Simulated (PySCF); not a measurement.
# C4H8S (tetrahydrothiophene): levels of theory compared

Aim: a comparison of 6 runs (HF/STO-3G, HF/3-21G, B2PLYP/6-31G*, B3LYP/6-31G*, wB97M-V/6-31G*, SCS-MP2/6-31G*) of C4H8S (tetrahydrothiophene). 

The calculation is run with PySCF 2.14.0.

1 further run of the same task is left out (set aside as unsound or not needed).

## (1) The molecule

The species is C4H8S (13 atoms), meant as a singlet with charge 0. As SMILES, `C1CCSC1`. The shape is that of a GFN2-xTB optimisation. This is one conformer, not always the lowest.

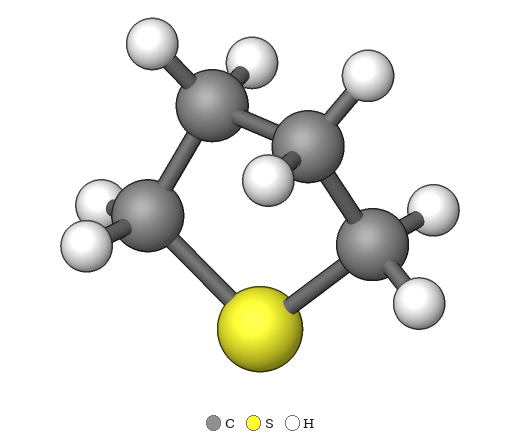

Viewed from a chosen angle; carbon grey, sulfur yellow, hydrogen white.

## (2) A single-point energy at HF/STO-3G (run 1)

Input file run.py:

```python
from pyscf import gto

mol = gto.Mole()
mol.atom = '''
C     -0.706569     1.561311     0.978273
C      0.203561    -1.093547     1.629133
C      2.017094    -1.841160    -0.467839
S      0.661064    -0.603900    -3.402924
C     -1.589468     1.444242    -1.750926
H     -2.233430     2.176700     2.217972
H      0.860789     2.891905     1.151505
H     -1.403613    -2.387745     1.660880
H      1.137804    -1.158704     3.464964
H      3.868912    -0.972548    -0.219208
H      2.238437    -3.875413    -0.665637
H     -1.600428     3.276067    -2.683713
H     -3.454155     0.582754    -1.912478
'''
mol.unit = 'bohr'
mol.max_memory = 1860
mol.basis = 'sto-3g'
mol.verbose = 4
mol.build()

mf = mol.RHF()
mf.conv_tol = 1e-10
mf.kernel()
if not mf.converged:
    mf = mf.newton().run(mf.mo_coeff, mf.mo_occ)

energy = mf.e_tot
print('E(%s) = %.9f' % ('HF', energy))
```

The run is started by

```console
OMP_NUM_THREADS=1 python run.py
```

The log of the run:

```text
PySCF version 2.14.0

[... 65 lines left out ...]
converged SCF energy = -547.491989457186
E(HF) = -547.491989457
```

It took 1.7 s on 1 thread of Intel Xeon at 2.70GHz, shared host; peak memory 0.12 GiB.

## (3) The energy at HF/3-21G (run 2)

Input file mol.xyz:

```xyz
13
C4H8S
C     -0.373900     0.826210     0.517680
C      0.107720    -0.578680     0.862100
C      1.067400    -0.974300    -0.247570
S      0.349820    -0.319570    -1.800750
C     -0.841110     0.764260    -0.926550
H     -1.181880     1.151860     1.173700
H      0.455510     1.530330     0.609350
H     -0.742760    -1.263540     0.878900
H      0.602100    -0.613160     1.833580
H      2.047340    -0.514650    -0.116000
H      1.184530    -2.050780    -0.352240
H     -0.846910     1.733620    -1.420160
H     -1.827860     0.308380    -1.012040
```

Input file calc.py:

```python
from pyscf import gto, scf

mol = gto.M(
    atom='mol.xyz',
    charge=0,
    basis='3-21g',
    verbose=3,
    max_memory=1860,
)

mf = scf.RHF(mol)
mf.conv_tol = 1e-10
mf.kernel()
if not mf.converged:
    mf = mf.newton().run(mf.mo_coeff, mf.mo_occ)

etot = mf.e_tot
print(f'total energy: {etot:.8f} hartree')
```

The run is started by

```console
OMP_NUM_THREADS=1 python calc.py
```

The log of the run:

```text
converged SCF energy = -550.830094594524
total energy: -550.83009459 hartree
```

Wall time 1.8 s (1 thread of Intel Xeon at 2.70GHz, shared host); peak memory 0.12 GiB.

Runs 3 to 5 aren't shown in full; the table further down has their settings and results.

## (4) A single-point energy at SCS-MP2/6-31G(d) (spherical functions) (run 6)

Input file input.py:

```python
from pyscf import gto, scf, mp

molecule = gto.M(
    atom='''
C   -0.373900   0.826210   0.517680
C    0.107720  -0.578680   0.862100
C    1.067400  -0.974300  -0.247570
S    0.349820  -0.319570  -1.800750
C   -0.841110   0.764260  -0.926550
H   -1.181880   1.151860   1.173700
H    0.455510   1.530330   0.609350
H   -0.742760  -1.263540   0.878900
H    0.602100  -0.613160   1.833580
H    2.047340  -0.514650  -0.116000
H    1.184530  -2.050780  -0.352240
H   -0.846910   1.733620  -1.420160
H   -1.827860   0.308380  -1.012040
''',
    max_memory=1860,
    verbose=3,
    spin=0,
    basis='6-31g*',
)

mf = scf.RHF(molecule)
mf.conv_tol = 1e-10
mf.kernel()
if not mf.converged:
    mf = mf.newton().run(mf.mo_coeff, mf.mo_occ)

pt = mp.MP2(mf, frozen=9).run()
etot = mf.e_tot + 1.2 * pt.e_corr_os + pt.e_corr_ss / 3
print('E = %.10f Eh' % etot)
```

The run is started by

```console
OMP_NUM_THREADS=1 python input.py
```

The log of the run:

```text
converged SCF energy = -553.64106050865
E(RMP2) = -554.279663184865  E_corr = -0.638602676214756
E(SCS-RMP2) = -554.271677480528  E_corr = -0.630616971877694
E = -554.2716774805 Eh
```

It took 4.2 s on 1 thread of Intel Xeon at 2.70GHz, shared host; peak memory 0.22 GiB.

## (5) All runs side by side

```csv
run,level,frozen core orbitals,integration grid,energy (Eh),dipole moment (D) of the reference,HOMO energy (eV),LUMO energy (eV),wall time
1,HF/STO-3G,–,–,-547.491989,1.14,-6.43,11.66,1.7 s
2,HF/3-21G,–,–,-550.830095,2.54,-8.98,5.68,1.8 s
3,B2PLYP/6-31G* (spherical functions),9,5,-555.064077,2.24,-7.02,2.85,51 s
4,B3LYP/6-31G* (spherical functions),–,5,-555.429723,2.20,-5.70,1.17,44 s
5,wB97M-V/6-31G* (spherical functions),–,5,-555.303586,2.19,-8.18,3.50,4.1 min
6,SCS-MP2/6-31G* (spherical functions),9,–,-554.271677,2.30,-8.88,5.26,4.2 s
```

## (6) Summary of results

```
                                          quantity          value
                               run 6: total energy  -554.27168 Eh
       run 6: dipole moment (Hartree–Fock density)         2.30 D
        run 6: HOMO energy (Hartree–Fock orbitals)       -8.88 eV
        run 6: LUMO energy (Hartree–Fock orbitals)        5.26 eV
      run 6: HOMO–LUMO gap (Hartree–Fock orbitals)       14.15 eV
run 6: correlation energy (9 core orbitals frozen)     -630.6 mEh
```

In words: Over runs 1, 2, 3, 4, 5 the dipole moment (its size) runs from 1.14 D (HF/STO-3G) to 2.54 D (HF/3-21G). Over runs 1, 2, 3, 4, 5 the HOMO–LUMO gap runs from 6.86 eV (B3LYP/6-31G*) to 18.10 eV (HF/STO-3G). The two ends differ in method and basis. Totals of different functionals can't be ranked against each other. In run 1 the basis is minimal, so the values are rough. All runs together took 5.8 min, the longest 4.1 min.
